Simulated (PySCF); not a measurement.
# C₃H₈O₂SSi (SMILES CS[SiH2]OC(C)=O): what the fields show

Input file:

```
{"job": {"kind": "nmr", "xc": "PBE0", "basis": "pcSseg-1"}, "charge": 0, "multiplicity": 1}
C     -3.390947     0.176412     0.742306
S     -1.793958     1.034469     0.894603
Si    -0.587099    -0.410676    -0.085523
O      0.886375     0.318760     0.027980
C      1.956700    -0.281108    -0.484074
C      3.209686     0.517987    -0.291711
O      1.879597    -1.346945    -1.030902
H     -4.136540     0.806226     1.214500
H     -3.339054    -0.781028     1.248662
H     -3.630665     0.037324    -0.306088
H     -0.980779    -0.557965    -1.479829
H     -0.590268    -1.671507     0.643150
H      3.366860     0.680932     0.772465
H      3.087258     1.490658    -0.763768
H      4.058419    -0.005550    -0.720821
```

Launched as:

```sh
OMP_NUM_THREADS=1 python probes_run.py task.json out
```

Geometry: GFN2-xTB.

The calculation used PySCF 2.14.0, PBE0/pcSseg-1, SCF density, gas phase, non-relativistic.

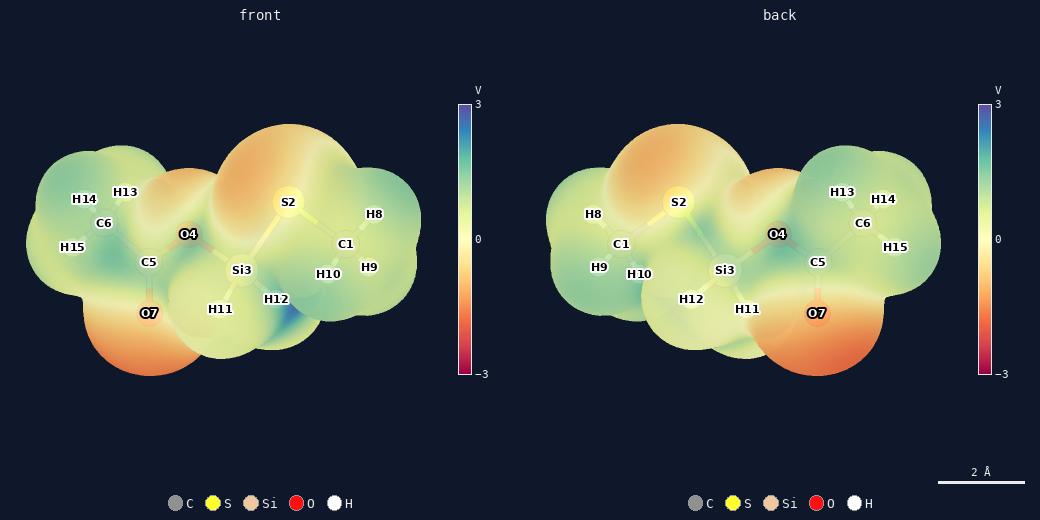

Figure 1. The electrostatic potential painted on the density surface at 0.004 e/bohr³, seen from the front and from behind; red is negative and blue positive.

Describe the electrostatic potential map.

Answer. The most negative region (about −1.7 V) lies over O7, the most positive (about +2.4 V) over Si3. O7 is a likely acceptor of a hydrogen bond.

How polar is the molecule by this calculation?

Answer. Its dipole moment is 0.78 D.

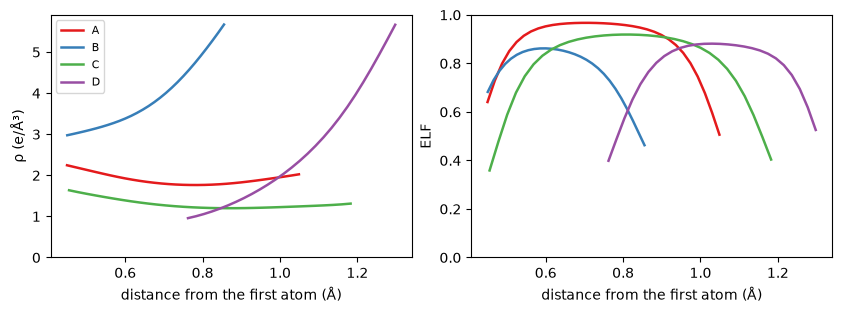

Figure 2. Electron density and ELF along straight lines between neighbouring atoms. The curves leave out the atomic cores.

Which curve belongs to which contact (C–C, C–O, C–S and Si–O)? The first atom named is at distance zero.

Answer. Curve A: C–C (1.50 Å): ρ at the midpoint is about 1.8 e/Å³; the ELF peaks at about 0.95 between the atoms (localised, covalent bonding). Curve B: C–O (1.20 Å): ρ at the midpoint is about 3.4 e/Å³; the ELF peaks at about 0.85 between the atoms; a short, multiple covalent bond. Curve C: C–S (1.82 Å): ρ is about 1.2 e/Å³ halfway; the ELF peaks at about 0.90 between the atoms: a covalent bond. Curve D: Si–O (1.65 Å): ρ is about 1.1 e/Å³ halfway; the ELF peaks at about 0.90 between the atoms (a polar covalent bond).

The PBE0/pcSseg-1 NMR shielding run behind this (15 atoms in its input) took 29 s of wall time on one thread of Arm Neoverse V1, with a peak memory of 0.78 GiB. The host was shared, so the time is rough.
